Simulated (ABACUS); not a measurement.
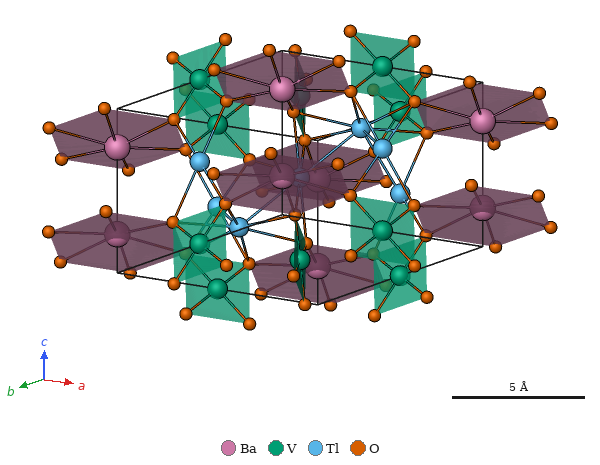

**Figure 1.** The input geometry (polyhedral view of the cell of the calculation, seen at an oblique angle; polyhedra are completed across the faces of the cell).

**Band-structure run, with input and output: Ba₂Tl₅V₃O₁₂ (part 1 of 3)**

- system: Ba₂Tl₅V₃O₁₂ (P-3m1, 22 atoms in the cell)
- method: Kohn-Sham DFT of a periodic cell, PBEsol, GBRV ultrasoft 1.5 PBEsol, spin-polarised (ABACUS 3.10.1)

The structure was built on a prototype by a generator; it need not be a known phase. It belongs to a series of runs on one base structure; here: bands on the converged density.

**Input**
```
INPUT_PARAMETERS
suffix              Ba2Tl5V3O12
calculation         nscf
basis_type          pw
pseudo_dir          ./
symmetry            -1
dft_functional      pbesol
ecutwfc             40.0
pseudo_rcut         10
nspin               2
nbands              127
ks_solver           dav
smearing_method     fd
smearing_sigma      0.00367493
scf_thr             1e-08
scf_nmax            100
mixing_type         broyden
mixing_beta         0.4
ecutrho             320.0
init_chg            file
pw_diag_thr         1e-07
out_band            1
kpar                8
```

**File STRU**
```
ATOMIC_SPECIES
Ba 137.3270 ba_pbesol_v1.uspp.F.UPF
V 50.9415 v_pbesol_v1.4.uspp.F.UPF
Tl 204.3800 tl_pbesol_v1.2.uspp.F.UPF
O 15.9990 o_pbesol_v1.2.uspp.F.UPF

LATTICE_CONSTANT
1.8897261246

LATTICE_VECTORS
8.1542100000 0.0000000000 0.0000000000
-4.0771100000 7.0617600000 0.0000000000
0.0000000000 0.0000000000 6.9212800000

ATOMIC_POSITIONS
Direct

Ba
0.0
2
0.0000000000 0.0000000000 0.2355200000 1 1 1 mag 0
0.0000000000 0.0000000000 0.7644800000 1 1 1 mag 0

V
0.0
3
0.5000000000 0.0000000000 0.0000000000 1 1 1 mag 2
0.0000000000 0.5000000000 0.0000000000 1 1 1 mag 2
0.5000000000 0.5000000000 0.0000000000 1 1 1 mag 2

Tl
0.0
5
0.5000000000 0.0000000000 0.5000000000 1 1 1 mag 0
0.0000000000 0.5000000000 0.5000000000 1 1 1 mag 0
0.5000000000 0.5000000000 0.5000000000 1 1 1 mag 0
0.3333300000 0.6666700000 0.2248900000 1 1 1 mag 0
0.6666700000 0.3333300000 0.7751100000 1 1 1 mag 0

O
0.0
12
0.3389000000 0.3433400000 0.8144400000 1 1 1 mag 0
0.6566600000 0.9955600000 0.8144400000 1 1 1 mag 0
0.0044400000 0.6611000000 0.8144400000 1 1 1 mag 0
0.3433400000 0.3389000000 0.1855600000 1 1 1 mag 0
0.9955600000 0.6566600000 0.1855600000 1 1 1 mag 0
0.6611000000 0.0044400000 0.1855600000 1 1 1 mag 0
0.6611000000 0.6566600000 0.1855600000 1 1 1 mag 0
0.3433400000 0.0044400000 0.1855600000 1 1 1 mag 0
0.9955600000 0.3389000000 0.1855600000 1 1 1 mag 0
0.6566600000 0.6611000000 0.8144400000 1 1 1 mag 0
0.0044400000 0.3433400000 0.8144400000 1 1 1 mag 0
0.3389000000 0.9955600000 0.8144400000 1 1 1 mag 0
```

**File KPT**
```
K_POINTS
12
Line
0.00000000 0.00000000 0.00000000 6 // G
0.50000000 0.00000000 0.00000000 6 // M
0.33333333 0.33333333 0.00000000 6 // K
0.00000000 0.00000000 0.00000000 6 // G
0.00000000 0.00000000 0.50000000 6 // A
0.50000000 0.00000000 0.50000000 6 // L
0.33333333 0.33333333 0.50000000 6 // H
0.00000000 0.00000000 0.50000000 1 // A
0.50000000 0.00000000 0.50000000 6 // L
0.50000000 0.00000000 0.00000000 1 // M
0.33333333 0.33333333 0.00000000 6 // K
0.33333333 0.33333333 0.50000000 1 // H
```

Launched with:
```bash
OMP_NUM_THREADS=1 mpirun -np 8 abacus > log
```

**The program's output**
```
ABACUS v3.10.1

               Atomic-orbital Based Ab-initio Computation at UStc

 ------------------------------------------------------------------------------------

 READING GENERAL INFORMATION
                           global_out_dir = OUT.Ba2Tl5V3O12/
                           global_in_card = INPUT
                               pseudo_dir = ./
                              orbital_dir =
                                    DSIZE = 8
                                    GSIZE = 1

 READING UNITCELL INFORMATION
                                    ntype = 4
                  lattice constant (Bohr) = 1.88973
              lattice constant (Angstrom) = 1

 READING ATOM TYPE 1
                               atom label = Ba
                      L=0, number of zeta = 1
                      L=1, number of zeta = 1
                      L=2, number of zeta = 1
             number of atom for this type = 2
               magnetization of element 1 = 0

 READING ATOM TYPE 2
                               atom label = V
                      L=0, number of zeta = 1
                      L=1, number of zeta = 1
                      L=2, number of zeta = 1
             number of atom for this type = 3
               magnetization of element 2 = 2

 READING ATOM TYPE 3
                               atom label = Tl
                      L=0, number of zeta = 1
                      L=1, number of zeta = 1
                      L=2, number of zeta = 1
             number of atom for this type = 5
               magnetization of element 3 = 0

 READING ATOM TYPE 4
                               atom label = O
                      L=0, number of zeta = 1
                      L=1, number of zeta = 1
                      L=2, number of zeta = 1
             number of atom for this type = 12
               magnetization of element 4 = 0

                        TOTAL ATOM NUMBER = 22
DIRECT COORDINATES
    atom                   x                   y                   z     mag                  vx                  vy                  vz
taud_Ba1            0.0000000000        0.0000000000        0.2355200000  0.0000        0.0000000000        0.0000000000        0.0000000000
taud_Ba2            0.0000000000        0.0000000000        0.7644800000  0.0000        0.0000000000        0.0000000000        0.0000000000
taud_V1            0.5000000000        0.0000000000        0.0000000000  2.0000        0.0000000000        0.0000000000        0.0000000000
taud_V2            0.0000000000        0.5000000000        0.0000000000  2.0000        0.0000000000        0.0000000000        0.0000000000
taud_V3            0.5000000000        0.5000000000        0.0000000000  2.0000        0.0000000000        0.0000000000        0.0000000000
taud_Tl1            0.5000000000        0.0000000000        0.5000000000  0.0000        0.0000000000        0.0000000000        0.0000000000
taud_Tl2            0.0000000000        0.5000000000        0.5000000000  0.0000        0.0000000000        0.0000000000        0.0000000000
taud_Tl3            0.5000000000        0.5000000000        0.5000000000  0.0000        0.0000000000        0.0000000000        0.0000000000
taud_Tl4            0.3333300000        0.6666700000        0.2248900000  0.0000        0.0000000000        0.0000000000        0.0000000000
taud_Tl5            0.6666700000        0.3333300000        0.7751100000  0.0000        0.0000000000        0.0000000000        0.0000000000
taud_O1            0.3389000000        0.3433400000        0.8144400000  0.0000        0.0000000000        0.0000000000        0.0000000000
taud_O2            0.6566600000        0.9955600000        0.8144400000  0.0000        0.0000000000        0.0000000000        0.0000000000
taud_O3            0.0044400000        0.6611000000        0.8144400000  0.0000        0.0000000000        0.0000000000        0.0000000000
taud_O4            0.3433400000        0.3389000000        0.1855600000  0.0000        0.0000000000        0.0000000000        0.0000000000
taud_O5            0.9955600000        0.6566600000        0.1855600000  0.0000        0.0000000000        0.0000000000        0.0000000000
taud_O6            0.6611000000        0.0044400000        0.1855600000  0.0000        0.0000000000        0.0000000000        0.0000000000
taud_O7            0.6611000000        0.6566600000        0.1855600000  0.0000        0.0000000000        0.0000000000        0.0000000000
taud_O8            0.3433400000        0.0044400000        0.1855600000  0.0000        0.0000000000        0.0000000000        0.0000000000
taud_O9            0.9955600000        0.3389000000        0.1855600000  0.0000        0.0000000000        0.0000000000        0.0000000000
taud_O10           0.6566600000        0.6611000000        0.8144400000  0.0000        0.0000000000        0.0000000000        0.0000000000
taud_O11           0.0044400000        0.3433400000        0.8144400000  0.0000        0.0000000000        0.0000000000        0.0000000000
taud_O12           0.3389000000        0.9955600000        0.8144400000  0.0000        0.0000000000        0.0000000000        0.0000000000

                          Volume (Bohr^3) = 2689.54
                             Volume (A^3) = 398.548

 Lattice vectors: (Cartesian coordinate: in unit of a_0)
             +8.15421                  +0                  +0
             -4.07711            +7.06176                  +0
                   +0                  +0            +6.92128
 Reciprocal vectors: (Cartesian coordinate: in unit of 2 pi/a_0)
            +0.122636           +0.070804                  -0
                   -0           +0.141608                  -0
                   +0                  -0           +0.144482
 The esolver type has been set to : ksdft_pw

                PAO radial cut off (Bohr) = 10

 Read in pseudopotential file is ba_pbesol_v1.uspp.F.UPF
                     pseudopotential type = US
          exchange-correlation functional = PBEsol
                 nonlocal core correction = 1
                        valence electrons = 10
                                     lmax = 3
                           number of zeta = 5
                     number of projectors = 7
                           L of projector = 0
                           L of projector = 0
                           L of projector = 1
                           L of projector = 1
                           L of projector = 2
                           L of projector = 2
                           L of projector = 3
 XC functional updated to : pbesol
          exchange-correlation functional = PBESOL
                PAO radial cut off (Bohr) = 10

 Read in pseudopotential file is v_pbesol_v1.4.uspp.F.UPF
                     pseudopotential type = US
          exchange-correlation functional = PBEsol
                 nonlocal core correction = 1
                        valence electrons = 13
                                     lmax = 2
                           number of zeta = 4
                     number of projectors = 6
                           L of projector = 0
                           L of projector = 0
                           L of projector = 1
                           L of projector = 1
                           L of projector = 2
                           L of projector = 2
 XC functional updated to : pbesol
          exchange-correlation functional = PBESOL
                PAO radial cut off (Bohr) = 10

 Read in pseudopotential file is tl_pbesol_v1.2.uspp.F.UPF
                     pseudopotential type = US
          exchange-correlation functional = PBEsol
                 nonlocal core correction = 1
                        valence electrons = 13
                                     lmax = 2
                           number of zeta = 3
                     number of projectors = 6
                           L of projector = 0
                           L of projector = 0
                           L of projector = 1
                           L of projector = 1
                           L of projector = 2
                           L of projector = 2
 XC functional updated to : pbesol
          exchange-correlation functional = PBESOL
                PAO radial cut off (Bohr) = 10

 Read in pseudopotential file is o_pbesol_v1.2.uspp.F.UPF
                     pseudopotential type = US
          exchange-correlation functional = PBEsol
                 nonlocal core correction = 1
                        valence electrons = 6
                                     lmax = 2
                           number of zeta = 2
                     number of projectors = 5
                           L of projector = 0
                           L of projector = 0
                           L of projector = 1
                           L of projector = 1
                           L of projector = 2
 XC functional updated to : pbesol
          exchange-correlation functional = PBESOL
     initial pseudo atomic orbital number = 149
 The readin total magnetization is 6

 SETUP THE ELECTRONS NUMBER
            electron number of element Ba = 10
      total electron number of element Ba = 20
             electron number of element V = 13
       total electron number of element V = 39
            electron number of element Tl = 13
      total electron number of element Tl = 65
             electron number of element O = 6
       total electron number of element O = 72
            AUTOSET number of electrons:  = 196
                           occupied bands = 98
                                   NBANDS = 127
                                   NLOCAL = 198

%%%%%%%%%%%%%%%%%%%%%%%%%%%%%%%%%%%%%%%%%%%%%%%%%%%%%%%%%%%%%%%%%%%%%%%%%%%%%%%%%%%%%%%%%%%%%%%%%%%%%%%%%%
 Warning: the number of valence electrons in pseudopotential > 2 for Ba: [Xe] 6s2
 Warning: the number of valence electrons in pseudopotential > 5 for V: [Ar] 3d3 4s2
 Warning: the number of valence electrons in pseudopotential > 3 for Tl: [Xe] 4f14 5d10 6s2 6p1
 Pseudopotentials with additional electrons can yield (more) accurate outcomes, but may be less efficient.
 If you're confident that your chosen pseudopotential is appropriate, you can safely ignore this warning.
%%%%%%%%%%%%%%%%%%%%%%%%%%%%%%%%%%%%%%%%%%%%%%%%%%%%%%%%%%%%%%%%%%%%%%%%%%%%%%%%%%%%%%%%%%%%%%%%%%%%%%%%%%

 SETUP THE PLANE WAVE BASIS
 energy cutoff for charge/potential (unit:Ry) = 160
            fft grid for charge/potential = [ 64, 64, 54 ]
                        fft grid division = [ 1, 1, 1 ]
        big fft grid for charge/potential = [ 90, 90, 75 ]
                                     nbxx = 607500
                                     nrxx = 221184

 SETUP PLANE WAVES FOR CHARGE/POTENTIAL
                    number of plane waves = 91907
                         number of sticks = 2611

 PARALLEL PW FOR CHARGE/POTENTIAL
     PROC   COLUMNS(POT)             PW
        1           2611          91907
 --------------- sum -------------------
        1           2611          91907
                            number of |g| = 23514
                                  max |g| = 14.4719
                                  min |g| = 0

 energy cutoff for dense charge/potential (unit:Ry) = 320
      fft grid for dense charge/potential = [ 90, 90, 75 ]
                                     nrxx = 607500

 SETUP PLANE WAVES FOR dense CHARGE/POTENTIAL
                    number of plane waves = 259947
                         number of sticks = 5221

 PARALLEL PW FOR dense CHARGE/POTENTIAL
     PROC   COLUMNS(POT)             PW
        1           5221         259947
 --------------- sum -------------------
        1           5221         259947
                            number of |g| = 65910
                                  max |g| = 28.9442
                                  min |g| = 0

----------- Double Check Mixing Parameters Begin ------------
mixing_type: broyden
mixing_beta: 0.4
mixing_gg0: 1
mixing_gg0_min: 0.1
mixing_beta_mag: 1.6
mixing_gg0_mag: 0
mixing_ndim: 8
----------- Double Check Mixing Parameters End ------------

 SETUP K-POINTS
                                    nspin = 2
                                   nkstot = 57
K-POINTS DIRECT COORDINATES
 KPOINTS    DIRECT_X    DIRECT_Y    DIRECT_Z  WEIGHT
       1  0.00000000  0.00000000  0.00000000  1.0000
       2  0.08333333  0.00000000  0.00000000  1.0000
       3  0.16666667  0.00000000  0.00000000  1.0000
       4  0.25000000  0.00000000  0.00000000  1.0000
       5  0.33333333  0.00000000  0.00000000  1.0000
       6  0.41666667  0.00000000  0.00000000  1.0000
       7  0.50000000  0.00000000  0.00000000  1.0000
       8  0.47222222  0.05555555  0.00000000  1.0000
       9  0.44444444  0.11111111  0.00000000  1.0000
      10  0.41666666  0.16666666  0.00000000  1.0000
      11  0.38888889  0.22222222  0.00000000  1.0000
      12  0.36111111  0.27777778  0.00000000  1.0000
      13  0.33333333  0.33333333  0.00000000  1.0000
      14  0.27777778  0.27777778  0.00000000  1.0000
      15  0.22222222  0.22222222  0.00000000  1.0000
      16  0.16666666  0.16666666  0.00000000  1.0000
      17  0.11111111  0.11111111  0.00000000  1.0000
      18  0.05555555  0.05555555  0.00000000  1.0000
      19  0.00000000  0.00000000  0.00000000  1.0000
      20  0.00000000  0.00000000  0.08333333  1.0000
      21  0.00000000  0.00000000  0.16666667  1.0000
      22  0.00000000  0.00000000  0.25000000  1.0000
      23  0.00000000  0.00000000  0.33333333  1.0000
      24  0.00000000  0.00000000  0.41666667  1.0000
      25  0.00000000  0.00000000  0.50000000  1.0000
      26  0.08333333  0.00000000  0.50000000  1.0000
      27  0.16666667  0.00000000  0.50000000  1.0000
      28  0.25000000  0.00000000  0.50000000  1.0000
      29  0.33333333  0.00000000  0.50000000  1.0000
      30  0.41666667  0.00000000  0.50000000  1.0000
[... 27 further k points ...]

           k-point number in this process = 8
       minimum distributed K point number = 7
                             nks(nspin=2) = 16
                          nkstot(nspin=2) = 114

[... K-POINTS CARTESIAN COORDINATES: 16 rows ...]

[... K-POINTS DIRECT COORDINATES: 16 rows ...]

 SETUP PLANE WAVES FOR WAVE FUNCTIONS
     energy cutoff for wavefunc (unit:Ry) = 40
              fft grid for wave functions = [ 64, 64, 54 ]
                    number of plane waves = 12777
                         number of sticks = 703

 PARALLEL PW FOR WAVE FUNCTIONS
     PROC   COLUMNS(POT)             PW
        1            703          12777
 --------------- sum -------------------
        1            703          12777

 SETUP NONLOCAL PSEUDOPOTENTIALS IN PLANE WAVE BASIS
 Ba non-local projectors:
 projector 1 L=0
 projector 2 L=0
 projector 3 L=1
 projector 4 L=1
 projector 5 L=2
 projector 6 L=2
 projector 7 L=3
 V non-local projectors:
 projector 1 L=0
 projector 2 L=0
 projector 3 L=1
 projector 4 L=1
 projector 5 L=2
 projector 6 L=2
 Tl non-local projectors:
 projector 1 L=0
 projector 2 L=0
 projector 3 L=1
 projector 4 L=1
 projector 5 L=2
 projector 6 L=2
 O non-local projectors:
 projector 1 L=0
 projector 2 L=0
 projector 3 L=1
 projector 4 L=1
 projector 5 L=2
      TOTAL NUMBER OF NONLOCAL PROJECTORS = 350

 Init Non-Local PseudoPotential table :
 Init Non-Local-Pseudopotential done.

                                     npwx = 11535
```

Cost: the ABACUS run behind this (22 atoms in its input, one SCF iteration) took 8.5 min on 8 MPI ranks of Intel Xeon 6975P-C (Granite Rapids). The host was shared, so the time is rough.
